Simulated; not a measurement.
**Single-point calculation of GeSi$_{7}$**

The run: single-point calculation of GeSi$_{7}$ (Amm2, 16 atoms in the cell). Method and program: DFT PBEsol, scalar-relativistic, plane waves, PAW, no spin polarisation.

The structure was built on a prototype by a generator; it need not be a known phase. Figures and captions count atoms from 1; the log counts them from 0 in places.

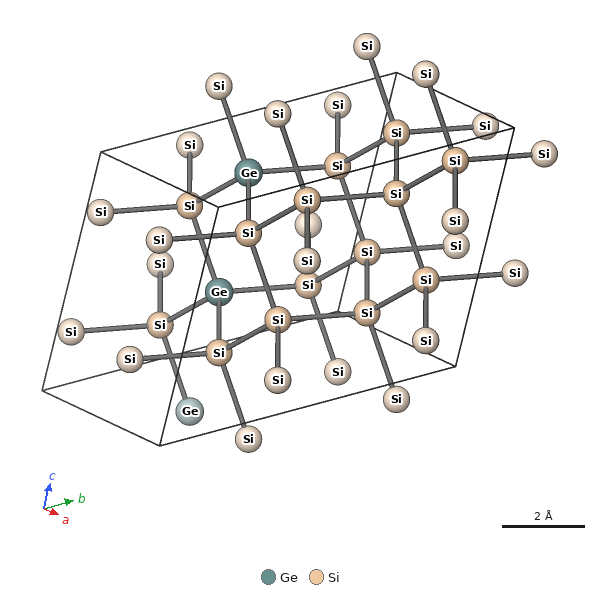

**Figure 1.** The structure (ball-and-stick view of the cell of the calculation, seen slightly off an axis; neighbours outside the cell are drawn fainter).

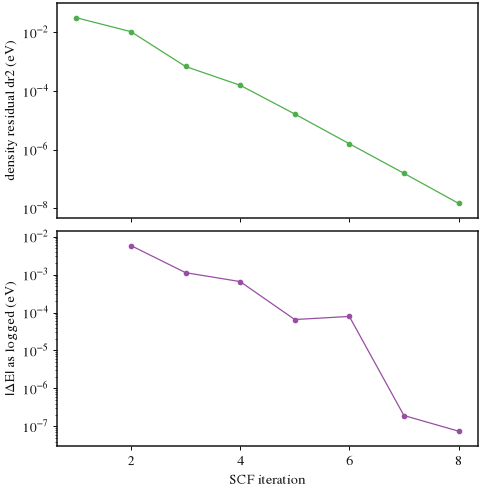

**Figure 2.** Convergence of the self-consistent field: density residual dr2 and size of the energy change against the SCF iteration. The residual falls at every step.

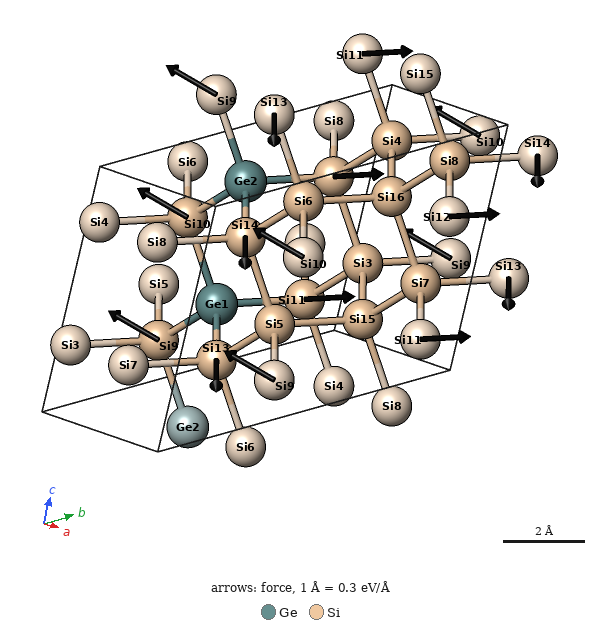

**Figure 3.** Forces on the atoms as black arrows (ball-and-stick view of the cell of the calculation, seen slightly off an axis; neighbours outside the cell are drawn fainter; atoms are numbered from 1 in the order of the input); the smallest are left out. The largest act on Si9, Si10 (0.47 eV/Å); Si11, Si12, Si13, Si14 (0.41 eV/Å). The geometry is not a stationary point of this energy.

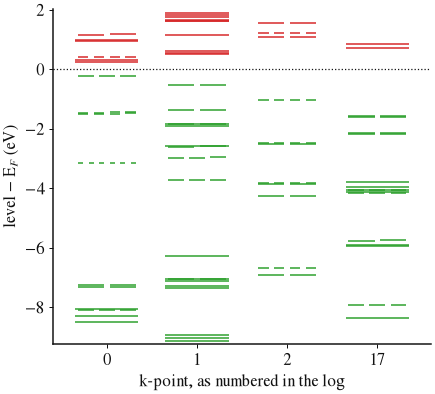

**Figure 4.** Kohn–Sham levels near the Fermi level (dotted) at the few k-points that the log prints; levels within 0.02 eV of each other stand side by side. Among these points the highest filled and lowest empty levels are 0.46 eV apart, which is the gap on the mesh.

These pictures come from the run below.

Input file
```yaml
crystal:
  lattice:
    - [0.0, 5.46280317, 5.46280317]
    - [5.46280317, 0.0, 5.46280317]
    - [5.46280317, 5.46280317, 0.0]
  atoms:
    - { symbol: Ge, position: [0.375, 0.375, 0.375] }
    - { symbol: Ge, position: [0.375, 0.375, 0.875] }
    - { symbol: Si, position: [0.375, 0.875, 0.375] }
    - { symbol: Si, position: [0.375, 0.875, 0.875] }
    - { symbol: Si, position: [0.875, 0.375, 0.375] }
    - { symbol: Si, position: [0.875, 0.375, 0.875] }
    - { symbol: Si, position: [0.875, 0.875, 0.375] }
    - { symbol: Si, position: [0.875, 0.875, 0.875] }
    - { symbol: Si, position: [0.25, 0.25, 0.25] }
    - { symbol: Si, position: [0.25, 0.25, 0.75] }
    - { symbol: Si, position: [0.25, 0.75, 0.25] }
    - { symbol: Si, position: [0.25, 0.75, 0.75] }
    - { symbol: Si, position: [0.75, 0.25, 0.25] }
    - { symbol: Si, position: [0.75, 0.25, 0.75] }
    - { symbol: Si, position: [0.75, 0.75, 0.25] }
    - { symbol: Si, position: [0.75, 0.75, 0.75] }
basis:
  ecutwfc: 420
kpoints:
  mp_grid: { grid: [4, 4, 4] }
hamiltonian:
  xc: pbesol
scf:
  occupations: { method: gaussian, width: 0.1 }
output:
  forces: true
  stress: true
  eigenvalues: true
```

Launch command:
```bash
dft run input.yaml --threads 4 --pin off --max-ram 10240MiB --backend cpu --events-out ev --progress --plain --runs-dir out
```

Log
```
Engine: dft, x86_64-unknown-linux-gnu
Pseudopotentials: kind: paw
Pseudopotential: Ge, paw, valence charge 14, recommended cutoff 420 eV (normal), Ge.paw
Pseudopotential: Si, paw, valence charge 4, recommended cutoff 420 eV (normal), Si.paw
Functional definition: PBEsol
  exchange = pbesol_x
  correlation = pbesol_c
Crystal: 16 atoms, lattice volume = 326.044 Å³
Basis set: ecut = 420 eV, 6375 PW (Γ), exchange–correlation on 108×108×108 points (8 copies of the dense FFT grid, shifted against one another)
Bands: 58, of which v1, the nominal top of the filled ones, is band 42 counted from 1 (41 counted from 0)
Symmetry: 8 space group operations
Space group: Amm2 (ITA 38), of the structure as read, at distance tolerance 6.9e-5 Å
k-points: 18 of 64 (time reversal used)
Non-local potential: Ge, projectors of the file, l = 0: 2, l = 1: 2, l = 2: 3, l = 3: 1
Non-local potential: Si, projectors of the file, l = 0: 2, l = 1: 2, l = 2: 2
PAW form: soft (Blöchl's): semilocal exchange-correlation on the pseudo side does not see the compensation charge
PAW frozen core: Ge, regenerated for the run's functional, and the local potential with it (the file was generated under x = pbe(κ = 0.804, μ = 0.2195149727645171), c = pbe(β = 0.06672455060314922))
PAW frozen core: Si, regenerated for the run's functional, and the local potential with it (the file was generated under x = pbe(κ = 0.804, μ = 0.2195149727645171), c = pbe(β = 0.06672455060314922))
PAW one-centre angular grid: Ge, 590 points (default); XC on 64 Gauss nodes
PAW one-centre angular grid: Si, 110 points (default); XC on 64 Gauss nodes
Initial density: superposition of atomic densities (neutral atoms: chi_scale 0, normalization atom), corrected by the library's trained network
Initial wavefunctions: pseudopotential atomic-orbital guess
Functional: x = pbesol(κ = 0.804, μ = 0.12345679012345678), c = pbesol(β = 0.046)
SCF iter   1: F=—  HF=-17207.741360 eV  |F-HF|=—  |Δ(HF+E_count)|=         —  Δρ=2.80e-3  dr2=3.17e-2  ethr=1.77e-3  ⟨swp⟩=8.6  Hψ=5183  notcnv=0  defer=1
preconditioner: auto → Resta (q_TF=auto, 2.176 Å⁻¹)  ε∞=5.4  [insulator: Δε(μ)=0.442 eV  Ē_g=7.887 eV  σ=0.100 eV  W_gap=1.00  n_scr=58 (ndim 8)  ℏωp=16.5 eV  f_vac=0.000  D(μ)=0.01/eV (n_scr^D=0)  ε∞_Penn≈5.4]
SCF iter   2: F=—  HF=-17207.735574 eV  |F-HF|=—  |Δ(HF+E_count)|=   5.79e-3  Δρ=1.62e-3  dr2=1.06e-2  ethr=3.77e-5  ⟨swp⟩=1.0  Hψ=1206  notcnv=0  defer=4
SCF iter   3: F=—  HF=-17207.734450 eV  |F-HF|=—  |Δ(HF+E_count)|=   1.12e-3  Δρ=5.71e-4  dr2=6.87e-4  ethr=1.26e-5  ⟨swp⟩=2.1  Hψ=1628  notcnv=0
automatic band count: iteration 3 solves 53 bands in place of 58: the levels show a gap, and the empty bands left out lie too high to hold charge; the band table lists the bands solved (type scf.n_extra_bands for more)
SCF iter   4: F=—  HF=-17207.733798 eV  |F-HF|=—  |Δ(HF+E_count)|=   6.52e-4  Δρ=2.39e-4  dr2=1.57e-4  ethr=8.18e-7  ⟨swp⟩=2.1  Hψ=1654  notcnv=0
SCF iter   5: F=—  HF=-17207.733863 eV  |F-HF|=—  |Δ(HF+E_count)|=   6.53e-5  Δρ=8.35e-5  dr2=1.64e-5  ethr=1.87e-7  ⟨swp⟩=2.1  Hψ=1576  notcnv=0
SCF iter   6: F=—  HF=-17207.733785 eV  |F-HF|=—  |Δ(HF+E_count)|=   7.88e-5  Δρ=2.85e-5  dr2=1.58e-6  ethr=1.95e-8  ⟨swp⟩=2.0  Hψ=1637  notcnv=0
SCF iter   7: F=—  HF=-17207.733784 eV  |F-HF|=—  |Δ(HF+E_count)|=   1.94e-7  Δρ=9.50e-6  dr2=1.55e-7  ethr=1.88e-9  ⟨swp⟩=2.0  Hψ=1607  notcnv=0
SCF iter   8: F=-17207.733784 eV  HF=-17207.733784 eV  |F-HF|=2.44e-8  |Δ(HF+E_count)|=   7.51e-8  Δρ=3.16e-6  dr2=1.46e-8  ethr=1.19e-10  ⟨swp⟩=9.7  Hψ=3786  notcnv=0
SCF 1 converged in 8 iterations: F = -17207.733784 eV  dr2 = 1.46e-8
  greatest PAW one-centre occupation: 0.998 electrons in one spin orbital (limit 2), on the Ge atom at site 1 (counted from 0), in its partial waves of l = 2
SCF converged after 8 iterations
Free energy (F): -17207.733784 eV
Harris-Foulkes:  -17207.733784 eV  (|F-HF|=2.44e-8)
Internal energy: -17207.733766 eV  (E = F + TS)
E sigma→0 (E₀):  -17207.733775 eV
Entropy (-TS):   -0.000018 eV (-0.001 meV/atom)
Fermi energy:    6.720521 eV
--- Per-component energies (eV) ---
  E_band       = -269.487106
  E_kinetic    = 786.545022
  E_local      = -6602.791230  (includes V_loc(G=0)·N_el)
  E_nonlocal   = 1205.678896
  E_hartree    = 2894.704541
  E_xc         = -915.178216
  E_vxc        = -784.825516  (∫ρ·V_xc dr)
  E_paw        = -10944.469832  (= ΣΔE_a)
  E_vpaw       = -663.513131  (= ΣTr[D̂ρ^β])
  E_aug_tail   = 0.000566  (compensation charges beyond the density's cutoff)
  E_ewald      = -3634.501236
  E_core_change = 2.277722  (= ΣΔE_core)
  E_smearing   = -0.000018  (= −TS)
  E_closure    = 0.000000  (closes the sum)
  Σ components = -17207.733784   (vs F -17207.733784, Δ=0.00e0)
--- Forces (eV/Å), atoms counted from 1 ---
  atom   1  Ge    -0.00000000     0.00000000    -0.02411523
  atom   2  Ge    -0.00000000     0.00000000    -0.02411523
  atom   3  Si     0.02266494    -0.02266494     0.00004996
  atom   4  Si     0.02266494    -0.02266494     0.00004996
  atom   5  Si    -0.02266494     0.02266494     0.00004996
  atom   6  Si    -0.02266494     0.02266494     0.00004996
  atom   7  Si    -0.00000000    -0.00000000     0.02238439
  atom   8  Si    -0.00000000    -0.00000000     0.02238439
  atom   9  Si     0.00000000     0.00000000    -0.47490425
  atom  10  Si     0.00000000     0.00000000    -0.47490425
  atom  11  Si     0.23788759    -0.23788759     0.23834972
  atom  12  Si     0.23788759    -0.23788759     0.23834972
  atom  13  Si    -0.23788759     0.23788759     0.23834972
  atom  14  Si    -0.23788759     0.23788759     0.23834972
  atom  15  Si     0.00000000     0.00000000    -0.00016354
  atom  16  Si     0.00000000     0.00000000    -0.00016354
  max |Σ_I F_I| component: 1.45e-6 eV/Å
--- Stress (GPa, compression-positive) ---
       -0.158140       0.002269      -0.000000
        0.002269      -0.158140       0.000000
        0.000000       0.000000      -0.163762
  P = ⅓ Tr σ = -0.1600 GPa (-1.600 kbar)
--- Band table (eV; the first three rows and the last of 18) ---
  k-point 0: bands = ["-17.7358", "-17.7327", "-17.7316", "-17.7313", "-17.7281", "-17.7268", "-17.7041", "-17.7040", "-17.7013", "-17.7009", "-5.6408", "-3.5399", "-3.4659", "-3.1450", "-3.1449", "-1.7791", "-1.5682", "-1.3733", "-1.3728", "-1.3724", "-1.3495", "-0.6096", "-0.5966", "-0.5434", "-0.5427", "3.5775", "3.5805", "3.5806", "3.5806", "3.5806", "3.5839", "5.2286", "5.2288", "5.2333", "5.2334", "5.2631", "5.2655", "5.2687", "5.2703", "6.4781", "6.4820", "6.4855", "6.9490", "7.0328", "7.1283", "7.1349", "7.1354", "7.1403", "7.6706", "7.6928", "7.8878", "7.8996", "8.9856"]
  k-point 1: bands = ["-17.7346", "-17.7323", "-17.7316", "-17.7313", "-17.7286", "-17.7278", "-17.7037", "-17.7037", "-17.7017", "-17.7015", "-5.4404", "-4.0100", "-3.3849", "-3.2228", "-3.0620", "-2.4181", "-2.3011", "-2.2049", "-0.6219", "-0.5584", "-0.3842", "-0.3401", "-0.3251", "-0.3192", "0.4437", "2.9889", "2.9935", "2.9986", "3.7487", "3.7519", "3.7555", "4.1150", "4.1328", "4.1471", "4.8068", "4.8694", "4.8830", "4.8970", "5.3645", "5.3650", "6.1840", "6.1841", "7.2232", "7.2711", "7.3220", "7.8825", "8.3332", "8.3593", "8.3862", "8.4616", "8.5388", "8.5992", "8.8083"]
  k-point 2: bands = ["-17.7322", "-17.7322", "-17.7314", "-17.7314", "-17.7293", "-17.7293", "-17.7027", "-17.7027", "-17.7027", "-17.7027", "-4.8586", "-4.8586", "-3.1735", "-3.1735", "-2.7700", "-2.7700", "-2.7665", "-2.7665", "-0.1834", "-0.1834", "0.0527", "0.0527", "0.0561", "0.0561", "2.4501", "2.4501", "2.8586", "2.8586", "2.8980", "2.8980", "2.8999", "2.8999", "4.2182", "4.2182", "4.2434", "4.2434", "4.2435", "4.2435", "5.7003", "5.7003", "5.7003", "5.7003", "7.8018", "7.8018", "7.9464", "7.9464", "7.9497", "7.9497", "8.2799", "8.2799", "9.9569", "9.9569", "9.9573"]
  k-point 17: bands = ["-17.7358", "-17.7327", "-17.7316", "-17.7313", "-17.7281", "-17.7268", "-17.7041", "-17.7040", "-17.7013", "-17.7009", "-4.7624", "-4.3907", "-3.7829", "-3.6374", "-3.4423", "-3.4421", "-1.6519", "-1.2031", "-1.2028", "-1.1927", "0.7674", "0.8067", "0.9644", "0.9646", "2.5646", "2.5678", "2.5690", "2.6074", "2.6520", "2.6666", "2.6702", "2.6751", "2.7596", "2.9257", "4.5311", "4.5311", "4.5801", "4.5827", "5.1105", "5.1106", "5.1330", "5.1355", "7.4449", "7.5638", "8.7632", "8.7633", "8.8560", "8.8656", "9.5075", "9.5240", "10.6517", "10.6936", "10.6991"]
```

Results in brief

```tsv
quantity	value
outcome	converged
space group (tolerance 0.01 Å)	Amm2 (38)
electrons treated	84
free energy	−17207.7338 eV
Fermi energy	6.721 eV
gap on the k-point mesh	0.46 eV
pressure	−0.16 GPa
largest force (length of the vector)	0.475 eV/Å
hardware	4 threads of Intel Xeon @ 2.50GHz (Skylake/Cascade Lake), 189 GiB of memory available, shared host
wall time	15 s (CPU time 54 s)
peak memory	0.85 GiB
```
